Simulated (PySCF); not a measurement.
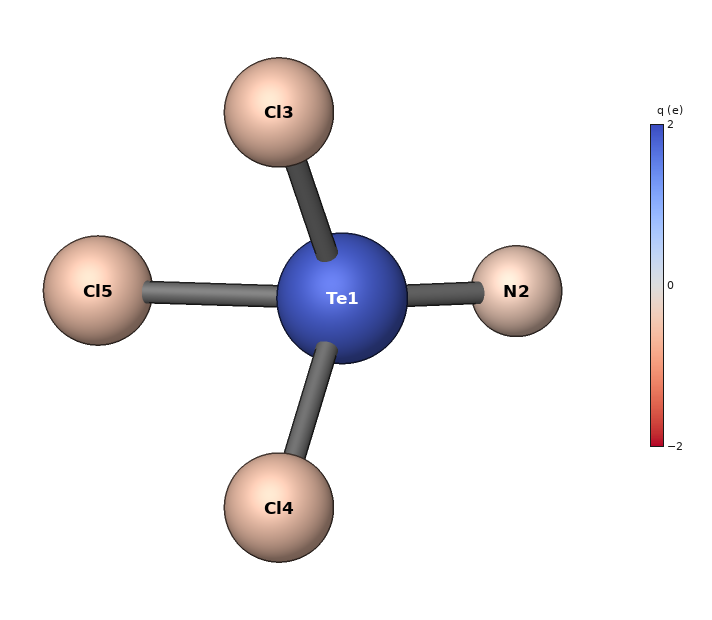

Atoms are coloured by their atomic polar tensor charges. The computed structure is the end point of a PBE0/def2-SVP with core potentials optimisation. Properties computed with RKS-based PBE0, Te def2-SVP with ECP28, N def2-SVP, Cl def2-SVP; scalar-relativistic core potentials; density fitting (PySCF 2.14.0).

Give the atomic polar tensor charges atom by atom.

```csv
atom,value (e)
Te1,1.84
N2,−0.36
Cl3,−0.49
Cl4,−0.49
Cl5,−0.49
```

Run time: the PySCF run behind this (5 atoms in its input) needed 57 s of wall time on 2 threads of Arm Neoverse N1. The host was shared with other jobs, which can slow a run.
